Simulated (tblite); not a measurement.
# Geometry relaxation, with input and output: C5H5F3S (part 1 of 2)

System: C5H5F3S, SMILES C#C[C@@H](F)C(F)(F)CS.
Method: GFN2-xTB geometry optimisation, gas phase (tblite 0.8.0).

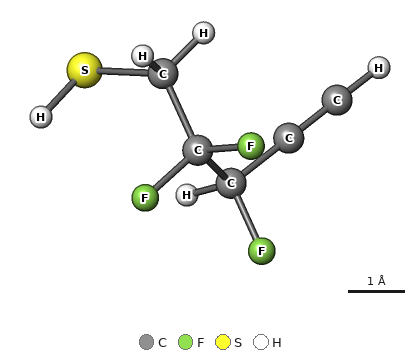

The structure as given in the input (ball-and-stick view, seen at a tilt). Bond lengths as drawn: C–C 1.22 to 1.54 Å, C–F 1.36 to 1.37 Å, C–H 1.05 to 1.10 Å, C–S 1.82 Å and H–S 1.35 Å.

## Input
```
{"job": {"kind": "relax", "xc": "GFN2-xTB", "basis": "xTB"}, "charge": 0, "multiplicity": 1}
C      2.737700     0.030400    -0.773700
C      1.536800     0.055200    -0.964600
C      0.097400     0.073400    -1.183700
F     -0.139800    -0.552600    -2.384300
C     -0.721400    -0.615900    -0.076400
F     -2.055700    -0.560400    -0.397100
F     -0.410000    -1.940100    -0.039500
C     -0.531700    -0.038100     1.326700
S     -1.043400     1.696500     1.507200
H      3.780500     0.012900    -0.618600
H     -0.259600     1.103900    -1.329300
H     -1.147900    -0.631800     2.023400
H      0.495900    -0.141300     1.662200
H     -2.339500     1.507400     1.200800
```

The first line tells a small driver script what to run in tblite; the rest is the geometry in Å.

Launch command:
```bash
OMP_NUM_THREADS=1 python <driver script> task.json out
```

## The program's output
```
step      E/eV     max force
  0    -833.01172    2.110
  1    -832.93875    5.713
  2    -833.05527    0.345
  3    -833.06218    0.274
  4    -833.07361    0.229
  5    -833.07582    0.194
  6    -833.07915    0.114
  7    -833.08079    0.105
  8    -833.08243    0.098
  9    -833.08330    0.093
 10    -833.08420    0.090
 11    -833.08537    0.106
 12    -833.08691    0.137
 13    -833.08832    0.108
 14    -833.08940    0.090
 15    -833.09036    0.094
 16    -833.09140    0.120
 17    -833.09233    0.101
 18    -833.09286    0.057
 19    -833.09310    0.038
 20    -833.09330    0.045
 21    -833.09362    0.067
 22    -833.09406    0.067
 23    -833.09456    0.055
 24    -833.09500    0.048
 25    -833.09535    0.049
 26    -833.09567    0.051
 27    -833.09594    0.048
 28    -833.09620    0.044
 29    -833.09645    0.049
 30    -833.09667    0.040
 31    -833.09683    0.035
 32    -833.09692    0.022
 33    -833.09697    0.017
 34    -833.09702    0.015
 35    -833.09705    0.016
 36    -833.09709    0.017
 37    -833.09712    0.013
 38    -833.09714    0.013
 39    -833.09717    0.010
```

## Trajectory as extended XYZ (Å, eV, eV/Å), 34 of the 40 frames kept, from step=0 to step=39
```
14
Properties=species:S:1:pos:R:3:forces:R:3 step=0 energy=-833.01172
C     2.7377    0.0304   -0.7737   -1.9740   0.0100  -0.3000
C     1.5368    0.0552   -0.9646    1.9490   0.0340   0.8080
C     0.0974    0.0734   -1.1837    0.2910   0.2080  -0.4330
F    -0.1398   -0.5526   -2.3843   -0.2660  -0.2160  -0.1400
C    -0.7214   -0.6159   -0.0764   -0.0440   0.0070   0.0680
F    -2.0557   -0.5604   -0.3971    0.3580  -0.0370   0.0180
F    -0.4100   -1.9401   -0.0395   -0.0830   0.0730   0.0410
C    -0.5317   -0.0381    1.3267   -0.4440  -0.4460   0.4170
S    -1.0434    1.6965    1.5072   -0.0880   0.0440  -0.2120
H     3.7805    0.0129   -0.6186   -0.2090   0.0030  -0.0690
H    -0.2596    1.1039   -1.3293   -0.0290   0.0610   0.2220
H    -1.1479   -0.6318    2.0234    0.0840   0.0830  -0.2630
H     0.4959   -0.1413    1.6622    0.1800   0.1850  -0.2100
H    -2.3395    1.5074    1.2008    0.2760  -0.0080   0.0530
14
Properties=species:S:1:pos:R:3:forces:R:3 step=1 energy=-832.93875
C     2.7095    0.0306   -0.7780    5.6450  -0.1420   0.8660
C     1.5646    0.0557   -0.9530   -5.5870   0.1700  -0.4880
C     0.1015    0.0764   -1.1899    0.6540   0.0180  -0.1340
F    -0.1436   -0.5557   -2.3863   -0.1200  -0.1070   0.0090
C    -0.7221   -0.6158   -0.0754    0.1520   0.0850   0.0010
F    -2.0506   -0.5610   -0.3969    0.2120  -0.0180  -0.0380
F    -0.4112   -1.9391   -0.0389   -0.0490   0.0160   0.0280
C    -0.5380   -0.0444    1.3326   -0.0210  -0.1190   0.1100
S    -1.0447    1.6971    1.5041    0.0160  -0.0160  -0.1730
H     3.7775    0.0129   -0.6196   -1.0020   0.0130  -0.1720
H    -0.2600    1.1048   -1.3261    0.0370   0.0690   0.1750
H    -1.1467   -0.6306    2.0197   -0.1220  -0.1210  -0.0070
H     0.4984   -0.1387    1.6592    0.0210   0.1680  -0.2070
H    -2.3356    1.5073    1.2015    0.1640  -0.0150   0.0280
14
Properties=species:S:1:pos:R:3:forces:R:3 step=2 energy=-833.05527
C     2.7297    0.0300   -0.7749   -0.1560  -0.0220  -0.0110
C     1.5446    0.0566   -0.9531   -0.0060   0.0610   0.3400
C     0.1052    0.0770   -1.1917    0.1240   0.0230  -0.1180
F    -0.1448   -0.5567   -2.3866   -0.1430  -0.1150  -0.0360
C    -0.7215   -0.6154   -0.0752    0.1370   0.0710   0.0110
F    -2.0487   -0.5611   -0.3970    0.1770  -0.0090  -0.0530
F    -0.4116   -1.9388   -0.0387   -0.0360   0.0110   0.0220
C    -0.5393   -0.0462    1.3342    0.0560  -0.0390   0.0310
S    -1.0448    1.6971    1.5028    0.0510  -0.0270  -0.1590
H     3.7724    0.0130   -0.6206   -0.1840  -0.0010  -0.0460
H    -0.2599    1.1053   -1.3247    0.0130   0.0690   0.1520
H    -1.1470   -0.6309    2.0190   -0.1580  -0.1610   0.0450
H     0.4990   -0.1374    1.6577   -0.0010   0.1580  -0.1960
H    -2.3341    1.5072    1.2018    0.1250  -0.0190   0.0200
14
Properties=species:S:1:pos:R:3:forces:R:3 step=4 energy=-833.07361
C     2.7234    0.0281   -0.7747   -0.0820  -0.0150   0.0100
C     1.5377    0.0613   -0.9292   -0.0750   0.0240   0.0460
C     0.1114    0.0789   -1.1991   -0.1880  -0.0190   0.1290
F    -0.1548   -0.5645   -2.3880    0.0110   0.0330   0.0900
C    -0.7117   -0.6114   -0.0752   -0.0050  -0.0510  -0.0160
F    -2.0352   -0.5613   -0.4013    0.0150   0.0380  -0.0780
F    -0.4136   -1.9377   -0.0370    0.0600  -0.0090   0.0030
C    -0.5401   -0.0507    1.3379   -0.0200   0.0050  -0.0300
S    -1.0395    1.6955    1.4906    0.1250  -0.0080  -0.0890
H     3.7600    0.0129   -0.6236    0.0650  -0.0060   0.0220
H    -0.2583    1.1096   -1.3135    0.0290   0.0000   0.0390
H    -1.1562   -0.6412    2.0195    0.0220  -0.0390  -0.0600
H     0.5016   -0.1254    1.6436    0.0430   0.0720  -0.0540
H    -2.3253    1.5054    1.2030   -0.0020  -0.0260  -0.0120
14
Properties=species:S:1:pos:R:3:forces:R:3 step=5 energy=-833.07582
C     2.7213    0.0275   -0.7745   -0.0360  -0.0130   0.0200
C     1.5350    0.0625   -0.9242   -0.0650   0.0140   0.0070
C     0.1096    0.0790   -1.1984   -0.1380  -0.0110   0.1360
F    -0.1564   -0.5654   -2.3869    0.0230   0.0480   0.0950
C    -0.7101   -0.6115   -0.0754   -0.0490  -0.0580   0.0030
F    -2.0326   -0.5607   -0.4033   -0.0270   0.0300  -0.0720
F    -0.4130   -1.9377   -0.0367    0.0690  -0.0210  -0.0010
C    -0.5404   -0.0514    1.3380   -0.0120  -0.0020  -0.0360
S    -1.0366    1.6951    1.4870    0.0920  -0.0020  -0.0820
H     3.7587    0.0128   -0.6238    0.0340  -0.0060   0.0210
H    -0.2576    1.1105   -1.3108    0.0100   0.0000   0.0250
H    -1.1576   -0.6437    2.0188    0.0550  -0.0110  -0.0720
H     0.5027   -0.1221    1.6402    0.0360   0.0490  -0.0330
H    -2.3238    1.5047    1.2030    0.0080  -0.0170  -0.0090
14
Properties=species:S:1:pos:R:3:forces:R:3 step=6 energy=-833.07915
C     2.7169    0.0263   -0.7736    0.0160  -0.0080   0.0340
C     1.5297    0.0648   -0.9160   -0.0090  -0.0040  -0.0270
C     0.1043    0.0788   -1.1939    0.0150   0.0200   0.0930
F    -0.1585   -0.5656   -2.3827    0.0230   0.0560   0.0770
C    -0.7091   -0.6130   -0.0754   -0.0990  -0.0490   0.0290
F    -2.0293   -0.5591   -0.4084   -0.0920  -0.0080  -0.0440
F    -0.4103   -1.9383   -0.0362    0.0560  -0.0360  -0.0080
C    -0.5406   -0.0526    1.3372    0.0200  -0.0080  -0.0420
S    -1.0301    1.6943    1.4790    0.0100   0.0080  -0.0730
H     3.7567    0.0124   -0.6237   -0.0500  -0.0050   0.0120
H    -0.2564    1.1119   -1.3059   -0.0330   0.0050   0.0180
H    -1.1583   -0.6480    2.0157    0.0870   0.0220  -0.0570
H     0.5051   -0.1156    1.6339    0.0120   0.0050  -0.0090
H    -2.3207    1.5032    1.2029    0.0420   0.0040  -0.0030
14
Properties=species:S:1:pos:R:3:forces:R:3 step=7 energy=-833.08079
C     2.7147    0.0255   -0.7726    0.0230  -0.0040   0.0380
C     1.5271    0.0658   -0.9127    0.0210  -0.0100  -0.0200
C     0.1015    0.0791   -1.1898    0.0760   0.0340   0.0440
F    -0.1590   -0.5645   -2.3791    0.0150   0.0470   0.0510
C    -0.7105   -0.6147   -0.0749   -0.0840  -0.0290   0.0180
F    -2.0296   -0.5585   -0.4117   -0.0960  -0.0390  -0.0160
F    -0.4079   -1.9393   -0.0361    0.0270  -0.0310  -0.0110
C    -0.5403   -0.0532    1.3359    0.0290  -0.0050  -0.0390
S    -1.0266    1.6941    1.4738   -0.0200   0.0140  -0.0660
H     3.7552    0.0122   -0.6234   -0.0720  -0.0060   0.0080
H    -0.2565    1.1126   -1.3033   -0.0510   0.0080   0.0260
H    -1.1570   -0.6496    2.0132    0.0820   0.0260  -0.0240
H     0.5064   -0.1125    1.6307    0.0030  -0.0170  -0.0090
H    -2.3186    1.5025    1.2028    0.0480   0.0120  -0.0020
14
Properties=species:S:1:pos:R:3:forces:R:3 step=8 energy=-833.08243
C     2.7126    0.0247   -0.7707    0.0140  -0.0010   0.0370
C     1.5251    0.0666   -0.9099    0.0340  -0.0100   0.0040
C     0.0996    0.0800   -1.1843    0.0800   0.0370  -0.0150
F    -0.1589   -0.5622   -2.3741    0.0040   0.0300   0.0050
C    -0.7136   -0.6173   -0.0742   -0.0310  -0.0010  -0.0130
F    -2.0320   -0.5587   -0.4155   -0.0610  -0.0740   0.0210
F    -0.4048   -1.9410   -0.0363   -0.0200  -0.0110  -0.0140
C    -0.5394   -0.0537    1.3335    0.0230   0.0050  -0.0280
S    -1.0231    1.6943    1.4670   -0.0230   0.0180  -0.0530
H     3.7527    0.0117   -0.6227   -0.0500  -0.0080   0.0090
H    -0.2575    1.1134   -1.3001   -0.0580   0.0120   0.0420
H    -1.1538   -0.6507    2.0102    0.0570   0.0210   0.0290
H     0.5080   -0.1096    1.6274   -0.0010  -0.0350  -0.0190
H    -2.3156    1.5021    1.2026    0.0320   0.0160  -0.0050
14
Properties=species:S:1:pos:R:3:forces:R:3 step=9 energy=-833.08330
C     2.7118    0.0242   -0.7690    0.0030   0.0000   0.0340
C     1.5246    0.0668   -0.9088    0.0200  -0.0040   0.0180
C     0.0998    0.0811   -1.1816    0.0320   0.0240  -0.0360
F    -0.1586   -0.5604   -2.3714    0.0020   0.0210  -0.0260
C    -0.7159   -0.6187   -0.0742    0.0070   0.0110  -0.0300
F    -2.0345   -0.5602   -0.4169   -0.0200  -0.0820   0.0380
F    -0.4035   -1.9420   -0.0367   -0.0430   0.0040  -0.0170
C    -0.5386   -0.0538    1.3318    0.0110   0.0110  -0.0170
S    -1.0217    1.6947    1.4628   -0.0030   0.0180  -0.0420
H     3.7509    0.0113   -0.6221   -0.0060  -0.0100   0.0150
H    -0.2591    1.1140   -1.2977   -0.0500   0.0130   0.0500
H    -1.1509   -0.6508    2.0092    0.0380   0.0180   0.0540
H     0.5088   -0.1090    1.6255    0.0020  -0.0370  -0.0300
H    -2.3138    1.5021    1.2023    0.0070   0.0130  -0.0110
14
Properties=species:S:1:pos:R:3:forces:R:3 step=11 energy=-833.08537
C     2.7104    0.0233   -0.7630   -0.0130   0.0010   0.0220
C     1.5240    0.0672   -0.9048   -0.0350   0.0190   0.0250
C     0.1005    0.0847   -1.1780   -0.0990  -0.0200  -0.0320
F    -0.1578   -0.5548   -2.3680    0.0080   0.0210  -0.0820
C    -0.7199   -0.6211   -0.0761    0.0430   0.0010  -0.0150
F    -2.0402   -0.5689   -0.4175    0.0570  -0.0520   0.0440
F    -0.4038   -1.9438   -0.0388   -0.0410   0.0120  -0.0200
C    -0.5366   -0.0534    1.3271   -0.0140   0.0080   0.0130
S    -1.0181    1.6968    1.4506    0.0440   0.0070  -0.0170
H     3.7476    0.0098   -0.6196    0.0810  -0.0140   0.0310
H    -0.2657    1.1161   -1.2892   -0.0090   0.0070   0.0400
H    -1.1422   -0.6495    2.0106    0.0020   0.0260   0.0610
H     0.5110   -0.1099    1.6188    0.0170  -0.0230  -0.0490
H    -2.3097    1.5031    1.2008   -0.0410   0.0070  -0.0210
14
Properties=species:S:1:pos:R:3:forces:R:3 step=12 energy=-833.08691
C     2.7088    0.0225   -0.7574   -0.0170   0.0030   0.0130
C     1.5227    0.0682   -0.9003   -0.0570   0.0310   0.0130
C     0.0993    0.0873   -1.1765   -0.1300  -0.0420  -0.0150
F    -0.1572   -0.5498   -2.3677    0.0120   0.0350  -0.0990
C    -0.7220   -0.6229   -0.0780    0.0360  -0.0210   0.0140
F    -2.0434   -0.5778   -0.4166    0.0710  -0.0120   0.0350
F    -0.4054   -1.9450   -0.0411   -0.0110  -0.0060  -0.0170
C    -0.5352   -0.0530    1.3237   -0.0140  -0.0010   0.0300
S    -1.0141    1.6987    1.4397    0.0480  -0.0060  -0.0010
H     3.7464    0.0081   -0.6167    0.0820  -0.0150   0.0380
H    -0.2716    1.1182   -1.2807    0.0170  -0.0030   0.0180
H    -1.1351   -0.6477    2.0137   -0.0170   0.0390   0.0470
H     0.5133   -0.1113    1.6117    0.0270  -0.0070  -0.0530
H    -2.3071    1.5041    1.1990   -0.0460   0.0070  -0.0220
14
Properties=species:S:1:pos:R:3:forces:R:3 step=13 energy=-833.08832
C     2.7070    0.0217   -0.7517   -0.0190   0.0050   0.0050
C     1.5206    0.0697   -0.8954   -0.0530   0.0340  -0.0040
C     0.0964    0.0892   -1.1754   -0.0970  -0.0480   0.0010
F    -0.1565   -0.5443   -2.3693    0.0130   0.0530  -0.0910
C    -0.7235   -0.6251   -0.0794    0.0140  -0.0430   0.0350
F    -2.0452   -0.5868   -0.4151    0.0490   0.0270   0.0230
F    -0.4071   -1.9464   -0.0436    0.0280  -0.0340  -0.0080
C    -0.5339   -0.0527    1.3210   -0.0020  -0.0120   0.0340
S    -1.0096    1.7005    1.4289    0.0260  -0.0180   0.0110
H     3.7460    0.0062   -0.6133    0.0340  -0.0150   0.0380
H    -0.2772    1.1202   -1.2719    0.0310  -0.0160  -0.0070
H    -1.1286   -0.6454    2.0176   -0.0300   0.0500   0.0280
H     0.5160   -0.1127    1.6035    0.0330   0.0060  -0.0470
H    -2.3051    1.5053    1.1970   -0.0280   0.0110  -0.0180
14
Properties=species:S:1:pos:R:3:forces:R:3 step=14 energy=-833.08940
C     2.7051    0.0213   -0.7474   -0.0220   0.0070   0.0000
C     1.5183    0.0715   -0.8918   -0.0290   0.0250  -0.0180
C     0.0930    0.0897   -1.1750   -0.0250  -0.0350   0.0070
F    -0.1559   -0.5393   -2.3723    0.0090   0.0650  -0.0610
C    -0.7242   -0.6274   -0.0798   -0.0040  -0.0530   0.0340
F    -2.0457   -0.5929   -0.4135    0.0100   0.0450   0.0150
F    -0.4078   -1.9481   -0.0456    0.0540  -0.0530   0.0030
C    -0.5329   -0.0528    1.3197    0.0140  -0.0200   0.0220
S    -1.0061    1.7014    1.4213   -0.0030  -0.0230   0.0160
H     3.7461    0.0045   -0.6101   -0.0330  -0.0120   0.0340
H    -0.2807    1.1214   -1.2656    0.0290  -0.0250  -0.0220
H    -1.1245   -0.6427    2.0212   -0.0330   0.0510   0.0160
H     0.5185   -0.1135    1.5966    0.0330   0.0140  -0.0330
H    -2.3039    1.5065    1.1952    0.0000   0.0140  -0.0140
14
Properties=species:S:1:pos:R:3:forces:R:3 step=15 energy=-833.09036
C     2.7031    0.0212   -0.7441   -0.0250   0.0080  -0.0030
C     1.5160    0.0733   -0.8894   -0.0020   0.0080  -0.0250
C     0.0898    0.0893   -1.1746    0.0460  -0.0130   0.0040
F    -0.1552   -0.5341   -2.3761    0.0010   0.0660  -0.0250
C    -0.7246   -0.6302   -0.0795   -0.0110  -0.0490   0.0170
F    -2.0457   -0.5967   -0.4117   -0.0250   0.0430   0.0110
F    -0.4074   -1.9505   -0.0471    0.0610  -0.0560   0.0140
C    -0.5317   -0.0532    1.3192    0.0270  -0.0240   0.0020
S    -1.0035    1.7016    1.4160   -0.0240  -0.0220   0.0170
H     3.7455    0.0030   -0.6068   -0.0890  -0.0070   0.0290
H    -0.2827    1.1218   -1.2613    0.0170  -0.0290  -0.0270
H    -1.1222   -0.6395    2.0245   -0.0280   0.0440   0.0090
H     0.5211   -0.1140    1.5907    0.0280   0.0160  -0.0150
H    -2.3032    1.5077    1.1934    0.0230   0.0150  -0.0100
14
Properties=species:S:1:pos:R:3:forces:R:3 step=17 energy=-833.09233
C     2.6975    0.0214   -0.7375   -0.0220   0.0030  -0.0050
C     1.5110    0.0773   -0.8865    0.0190  -0.0300  -0.0210
C     0.0850    0.0879   -1.1735    0.0820   0.0240  -0.0140
F    -0.1536   -0.5191   -2.3850   -0.0160   0.0300   0.0280
C    -0.7258   -0.6388   -0.0787    0.0070  -0.0050  -0.0320
F    -2.0473   -0.6026   -0.4072   -0.0310  -0.0010   0.0110
F    -0.4031   -1.9584   -0.0492    0.0230  -0.0130   0.0230
C    -0.5280   -0.0553    1.3177    0.0260  -0.0170  -0.0320
S    -0.9989    1.7008    1.4060   -0.0170  -0.0100   0.0140
H     3.7398   -0.0007   -0.5980   -0.0970   0.0030   0.0280
H    -0.2862    1.1207   -1.2539   -0.0130  -0.0120  -0.0100
H    -1.1186   -0.6303    2.0319    0.0010   0.0120  -0.0050
H     0.5282   -0.1143    1.5779    0.0030   0.0140   0.0220
H    -2.3007    1.5110    1.1890    0.0370   0.0030  -0.0080
14
Properties=species:S:1:pos:R:3:forces:R:3 step=18 energy=-833.09286
C     2.6954    0.0215   -0.7354   -0.0160   0.0000  -0.0040
C     1.5096    0.0778   -0.8862    0.0030  -0.0320  -0.0150
C     0.0849    0.0880   -1.1732    0.0290   0.0190  -0.0160
F    -0.1532   -0.5136   -2.3870   -0.0190   0.0080   0.0170
C    -0.7263   -0.6418   -0.0792    0.0160   0.0120  -0.0300
F    -2.0487   -0.6045   -0.4056   -0.0030  -0.0180   0.0090
F    -0.4012   -1.9612   -0.0494    0.0040   0.0100   0.0170
C    -0.5263   -0.0564    1.3164    0.0140  -0.0050  -0.0270
S    -0.9976    1.7004    1.4031    0.0040  -0.0060   0.0130
H     3.7361   -0.0018   -0.5945   -0.0460   0.0040   0.0330
H    -0.2877    1.1201   -1.2518   -0.0160   0.0020   0.0010
H    -1.1171   -0.6270    2.0340    0.0110   0.0000  -0.0140
H     0.5306   -0.1141    1.5744   -0.0040   0.0110   0.0270
H    -2.2992    1.5120    1.1874    0.0230  -0.0050  -0.0110
14
Properties=species:S:1:pos:R:3:forces:R:3 step=19 energy=-833.09310
C     2.6943    0.0215   -0.7345   -0.0100  -0.0020  -0.0030
C     1.5090    0.0774   -0.8864   -0.0120  -0.0260  -0.0120
C     0.0853    0.0885   -1.1732   -0.0160   0.0090  -0.0140
F    -0.1535   -0.5112   -2.3873   -0.0200  -0.0030  -0.0020
C    -0.7263   -0.6428   -0.0799    0.0160   0.0150  -0.0140
F    -2.0494   -0.6057   -0.4049    0.0160  -0.0200   0.0060
F    -0.4003   -1.9621   -0.0492   -0.0010   0.0180   0.0090
C    -0.5254   -0.0568    1.3152    0.0060   0.0050  -0.0140
S    -0.9969    1.7002    1.4020    0.0180  -0.0040   0.0130
H     3.7338   -0.0021   -0.5925   -0.0060   0.0030   0.0370
H    -0.2887    1.1199   -1.2508   -0.0120   0.0110   0.0050
H    -1.1161   -0.6257    2.0344    0.0130  -0.0050  -0.0200
H     0.5315   -0.1139    1.5735   -0.0040   0.0080   0.0230
H    -2.2981    1.5123    1.1865    0.0130  -0.0080  -0.0120
14
Properties=species:S:1:pos:R:3:forces:R:3 step=20 energy=-833.09330
C     2.6934    0.0214   -0.7340   -0.0040  -0.0030   0.0000
C     1.5084    0.0766   -0.8868   -0.0210  -0.0160  -0.0110
C     0.0854    0.0890   -1.1735   -0.0440  -0.0020  -0.0110
F    -0.1541   -0.5096   -2.3875   -0.0220  -0.0090  -0.0200
C    -0.7260   -0.6432   -0.0807    0.0110   0.0120   0.0030
F    -2.0496   -0.6070   -0.4043    0.0240  -0.0180   0.0010
F    -0.3997   -1.9623   -0.0489    0.0010   0.0170   0.0010
C    -0.5246   -0.0570    1.3141    0.0020   0.0140   0.0010
S    -0.9961    1.7000    1.4014    0.0230   0.0000   0.0120
H     3.7320   -0.0023   -0.5903    0.0190   0.0010   0.0380
H    -0.2896    1.1201   -1.2499   -0.0060   0.0160   0.0060
H    -1.1151   -0.6250    2.0343    0.0110  -0.0090  -0.0240
H     0.5320   -0.1135    1.5733   -0.0010   0.0060   0.0180
H    -2.2970    1.5124    1.1857    0.0070  -0.0090  -0.0130
```

Cost: the GFN2-xTB geometry optimisation behind this (14 atoms in its input) took 0.39 s of wall time on one thread of Arm Neoverse N1, with a peak memory of 0.18 GiB. The host was shared with other jobs.
